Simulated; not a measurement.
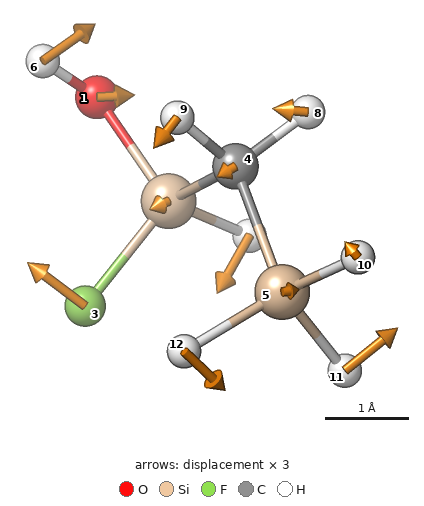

A relaxation of CH$_{7}$FOSi$_{2}$. The starting structure is drawn; orange arrows show the displacements, magnified 3 times. The two geometries are superimposed by the best rigid fit.

The picture is a ball-and-stick view, seen from a free direction.

The start comes from PBE-D4/def2-SVP.

These are results of an electronic-structure code, RKS PBE0-D4/def2-TZVP, not measurements.

The input:
```yaml
crystal:
  periodic: [false, false, false]
  atoms:
    - {symbol: O, position_ang: [-2.423773, 1.181365, -0.582106]}
    - {symbol: Si, position_ang: [-1.364480, 0.009942, -0.047757]}
    - {symbol: F, position_ang: [-1.381585, -0.043282, 1.597075]}
    - {symbol: C, position_ang: [0.418868, 0.303835, -0.538557]}
    - {symbol: Si, position_ang: [1.673049, -0.730025, 0.446437]}
    - {symbol: H, position_ang: [-2.189100, 2.103989, -0.380844]}
    - {symbol: H, position_ang: [-1.910278, -1.279698, -0.563543]}
    - {symbol: H, position_ang: [0.524464, 0.077371, -1.621996]}
    - {symbol: H, position_ang: [0.677818, 1.377699, -0.408402]}
    - {symbol: H, position_ang: [3.025370, -0.685115, -0.215029]}
    - {symbol: H, position_ang: [1.225230, -2.166564, 0.500853]}
    - {symbol: H, position_ang: [1.801417, -0.204618, 1.847769]}
basis:
  gaussian: {orbitals: def2-TZVP}
hamiltonian: {xc: pbe0, dispersion: d4}
relax: {f_tol: 0.005, max_steps: 150}
```

Launched with:
```bash
dft run in.yaml --threads 4 --pin off --events-out ev --progress --plain --max-ram 10444MiB
```

**Describe the change and its energy.**

The largest moves after the best rigid fit, 0.30 Å, are those of F3 and H7. By element the largest moves are F 0.30 Å, H 0.30 Å, O 0.16 Å, Si 0.10 Å, C 0.09 Å. Near-neighbour distances that change, for instance: Si2–F3 1.646 → 1.601 Å, O1–Si2 1.667 → 1.633 Å, C4–Si5 1.901 → 1.878 Å, Si2–C4 1.873 → 1.851 Å. Among the angles between lasting bonds that change: Si2–O1–H6 116.5° → 119.2°. The energy falls by 0.090 eV in 14 geometry steps. Largest force component: 1.3 eV/Å at the start, 0.0027 eV/Å at the end. Cost: 72 s on 4 threads of Arm Neoverse V1 (shared host).
